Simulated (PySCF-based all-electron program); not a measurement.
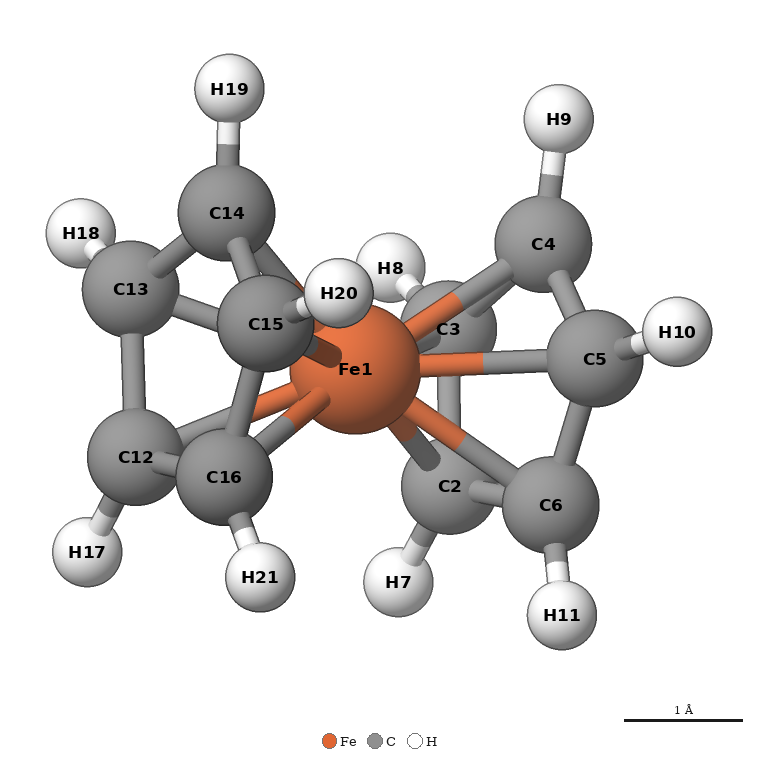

Source: calculation with PySCF-based all-electron program.

Atoms carry their numbers in the input. The species is neutral and a spin singlet. Geometry: a fixed input geometry, not necessarily a minimum.

Estimate the angles Fe1–C2–C3, Fe1–C2–H7, Fe1–C6–C2, Fe1–C13–C12, Fe1–C16–H21, C2–Fe1–C3, C4–Fe1–C5, C5–C4–H9, C6–C2–H7, C12–C16–H21, C13–C12–C16, C13–C12–H17.

| angle | degrees |
| --- | --- |
| Fe1–C2–C3 | 74.8 |
| Fe1–C2–H7 | 130.2 |
| Fe1–C6–C2 | 64.4 |
| Fe1–C13–C12 | 68.9 |
| Fe1–C16–H21 | 120.5 |
| C2–Fe1–C3 | 40.9 |
| C4–Fe1–C5 | 38.8 |
| C5–C4–H9 | 132.0 |
| C6–C2–H7 | 127.5 |
| C12–C16–H21 | 127.1 |
| C13–C12–C16 | 107.9 |
| C13–C12–H17 | 124.5 |
